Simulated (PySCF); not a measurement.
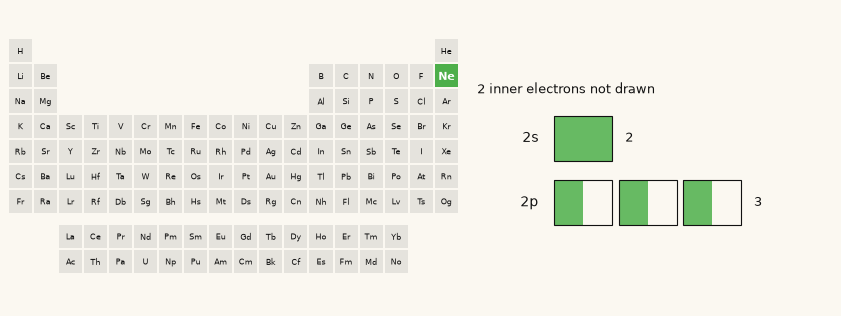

Left, the place of neon in the periodic table; right, the outer shells of the nominal configuration: a box for each of the 2l + 1 orbitals, shaded by the share of the shell that is filled, with the electron count at the right.

**Atomic calculation, with input and output: Ne³⁺**

- system: Ne³⁺, configuration 1s2 2s2 2p3, multiplicity 4.
- method: unrestricted HF, ANO-RCC-VTZP, spin-free X2C-1e, Gaussian nucleus (PySCF)

The input:
```python
from pyscf import gto, scf, dft, mp, cc
import basis_set_exchange as bse
mol = gto.M(atom="Ne 0 0 0", charge=3, spin=3, symmetry="D2h",
            basis=gto.basis.parse(bse.get_basis("ANO-RCC-VTZP", elements=["Ne"], fmt="nwchem")),
            nucmod="G")
mf = scf.UHF(mol).sfx2c1e()
mf.irrep_nelec = {'Ag': (2, 2), 'B1u': (1, 0), 'B2u': (1, 0), 'B3u': (1, 0)}
mf.kernel()
```

The script is an equivalent of what the driver set up; the driver started from orbitals of its own, so the log can be shorter than this script's would be, and it computed the properties (radii, ⟨L²⟩, response) afterwards. It held the occupations shell by shell, which the script's counts by irreducible representation don't always enforce.

Output (extracts):
```
damping factor = 0
level_shift factor = 0
DIIS = <class 'pyscf.scf.diis.CDIIS'>
diis_start_cycle = 1
diis_space = 10
diis_damp = 0
SCF conv_tol = 1e-09
SCF conv_tol_grad = None
number electrons alpha = 5  beta = 2
cycle= 1 E= -124.246120701619  delta_E= -1.99e-13  |g|= 1.3e-07  |ddm|= 2.41e-07
converged SCF energy = -124.246120701619  <S^2> = 3.7528665  2S+1 = 4.001433
```

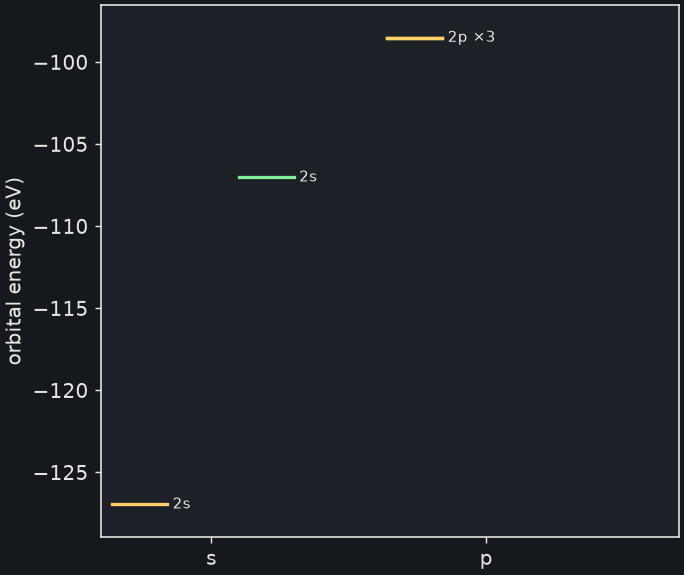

Orbital energies of the mean field, from the top down to −126.9 eV, by angular momentum, α spin at the left of each column and β at the right; ×n counts the orbitals under one label. The highest filled orbital is 2p α at −98.5 eV, the lowest empty one p β at −59.8 eV.

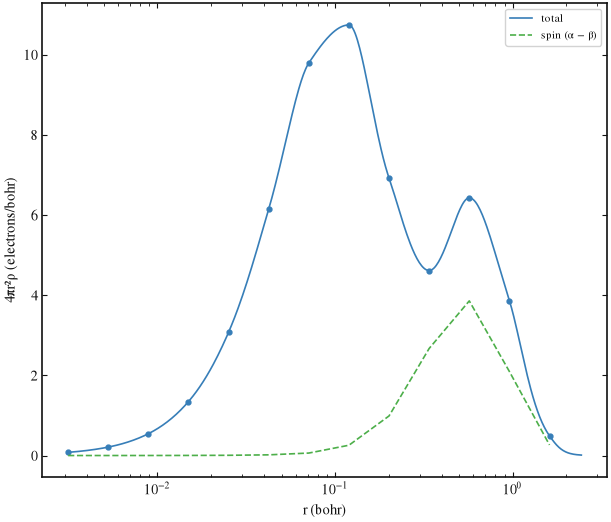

Spherically averaged radial density 4πr²ρ of the mean field and its spin part; markers are the stored points, which are sparse, and the line is a monotone interpolation between them. The largest stored value is 10.7 electrons/bohr at r = 0.12 bohr. Root-mean-square radii of the shells: 1s 0.182, 2p 0.827, 2s 0.870 bohr.

Summary:

```
             quantity                      value
              outcome                  converged
         total energy        −124.246121 hartree
                 ⟨S²⟩                      3.753
static polarisability                0.702 bohr³
  C₆ of the like pair        0.602 hartree bohr⁶
       SCF iterations                          1
             hardware  1 CPU thread, shared host
```
